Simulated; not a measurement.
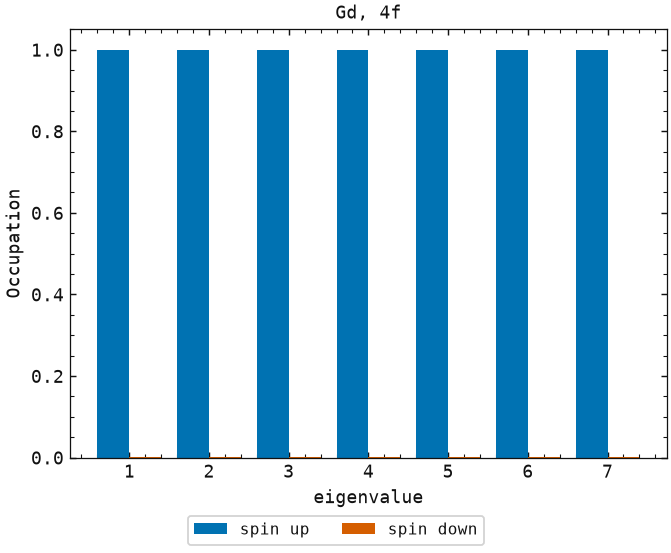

Eigenvalues of the local occupation matrix of the f shell (Löwdin-orthogonalised atomic projectors).

System: Gd, space group Fm-3m, 1 atom in the cell, fcc type.

```cif
data_structure
_symmetry_space_group_name_H-M 'Fm-3m'
_symmetry_Int_Tables_number 225
_cell_length_a 5.1000
_cell_length_b 5.1000
_cell_length_c 5.1000
_cell_angle_alpha 90.000
_cell_angle_beta 90.000
_cell_angle_gamma 90.000
_cell_volume 132.65
loop_
_atom_site_label
_atom_site_type_symbol
_atom_site_symmetry_multiplicity
_atom_site_Wyckoff_symbol
_atom_site_fract_x
_atom_site_fract_y
_atom_site_fract_z
_atom_site_occupancy
Gd1 Gd 4 a 0.00000 0.00000 0.00000 1
```

Level of theory: DFT PBE+U, scalar-relativistic, plane waves, PAW, Ueff = 6 eV on Gd f, spin-polarised, 6×6×6 k mesh, 600 eV cutoff, Gaussian smearing of 0.05 eV.

> How many states of the shell are filled, counting eigenvalues over 0.6?

Counting eigenvalues over 0.6 as filled, Gd has 7 filled f states (f⁷), 7 up and 0 down; the eigenvalues sum to 7.0.

The k mesh is coarse for this system. Spin-orbit coupling is left out, which matters for Gd. Open shells can settle in several states, and this one need not be the lowest.

Cost: the PBE+U single point behind this needed 6.6 s of wall time on 4 threads (processor not recorded). The program was a development build.
